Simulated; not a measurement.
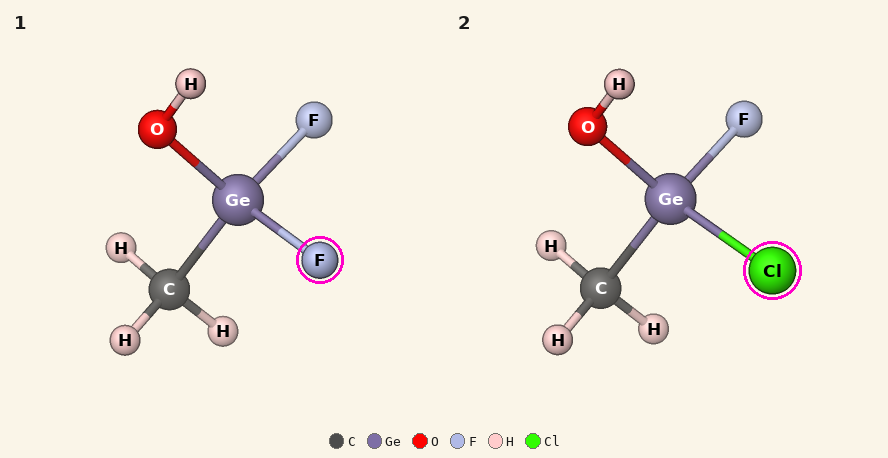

2 molecules with one skeleton, seen from the same side and at one scale; the atom that differs is circled. Charge 0, singlet. Computed geometries: PBE0-D4/def2-TZVP optimisations, one conformation each. Properties computed with an electronic-structure code.

One atom differs, called X below: F in panel 1, Cl in panel 2. Their formulas are CH4F2GeO (`[CH3][Ge]([OH])([F])[F]`), CH4ClFGeO (`[CH3][Ge@]([OH])([F])[Cl]`).

In which is the HOMO energy (Kohn–Sham orbital) higher (ωB97M-V/def2-QZVPP)?

Answer. In panel 2 (X = Cl).

In which is the dipole moment larger (PBE0-D4/def2-TZVP)?

Answer. In panel 1 (X = F).

Give the values. With PBE0-D4/def2-TZVP: length of X–Ge (Å), angle C–Ge–X (°), dipole moment (D), harmonic zero-point energy (kJ/mol). With ωB97M-V/def2-QZVPP: HOMO energy (Kohn–Sham orbital) (eV), HOMO–LUMO gap (eV).

| quantity | 1 (F) | 2 (Cl) | 2 − 1 |
| --- | --- | --- | --- |
| length of X–Ge (Å) | 1.727 | 2.140 | +0.413 |
| angle C–Ge–X (°) | 112.2 | 113.9 | +1.7 |
| dipole moment (D) | 1.94 | 1.72 | −0.22 |
| harmonic zero-point energy (kJ/mol) | 145.3 | 142.9 | −2.4 |
| HOMO energy (Kohn–Sham orbital) (eV) | −12.33 | −11.60 | +0.73 |
| HOMO–LUMO gap (eV) | 13.50 | 12.78 | −0.72 |

Run times: 6 timed runs behind this (inputs of 9 atoms) took 13 s to 1.7 min of wall time each (median 33 s), on 2 to 4 threads of AMD EPYC 7R13 (where recorded), plus one NVIDIA H100 GPU for 3 of the runs. Some hosts and some GPUs were shared, so the times are rough. The program was a development build.
